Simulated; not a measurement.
The calculation's input:

```
crystal:
  periodic: [false, false, false]
  atoms:
    - {symbol: C, position_ang: [-0.160692, 1.313162, -0.466279]}
    - {symbol: C, position_ang: [0.733161, -0.197001, 1.179441]}
    - {symbol: Ga, position_ang: [-0.751433, -1.464847, -0.935947]}
    - {symbol: "N", position_ang: [-0.027519, -0.053647, -0.034352]}
    - {symbol: H, position_ang: [-0.747067, 1.376970, -1.395145]}
    - {symbol: H, position_ang: [-0.668772, 1.938699, 0.294976]}
    - {symbol: H, position_ang: [0.824824, 1.782986, -0.658536]}
    - {symbol: H, position_ang: [0.270656, 0.352950, 2.023585]}
    - {symbol: H, position_ang: [1.763699, 0.196467, 1.069327]}
    - {symbol: H, position_ang: [0.810011, -1.254624, 1.473083]}
    - {symbol: H, position_ang: [-1.544105, -1.114052, -2.236934]}
    - {symbol: H, position_ang: [-0.502763, -2.877054, -0.313209]}
basis:
  gaussian: {orbitals: def2-TZVPD}
hamiltonian: {xc: pbe0}
output: {forces: true, orbitals: {seedname: orbitals}}
```

Command:

```sh
dft run input.yaml --threads 2 --pin off --max-ram 5220MiB --events-out events.jsonl --progress --plain --runs-dir runs
```

Geometry: PBE0-D4/def2-SVP.

All numbers below come from isolated molecule in a Gaussian basis; Kohn-Sham density functional theory, functional PBE0.

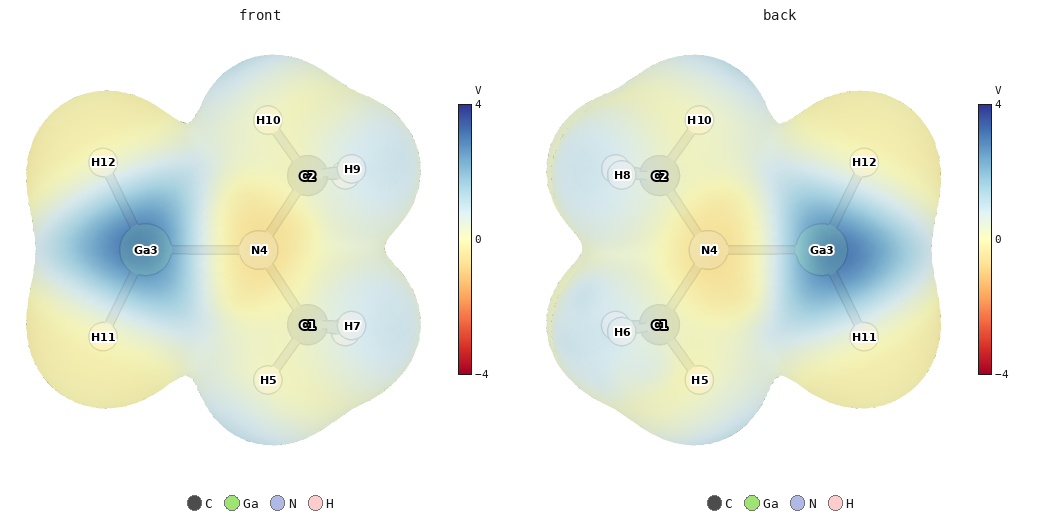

C₂H₈GaN (SMILES C[N](C)[GaH2]). The molecular electrostatic potential painted on the density surface at 0.004 e/bohr³, seen from the front and from behind; red is negative and blue positive.

Describe the electrostatic potential map.

Answer. The most negative region (about −0.6 V) lies over N4, the most positive (about +3.0 V) over Ga3.

What dipole moment does the calculation give?

Answer. Its dipole moment is 0.65 D.

The run behind this (12 atoms in its input) took 9.6 s on 2 threads of Arm Neoverse V1. The host was shared, and the program was a development build.
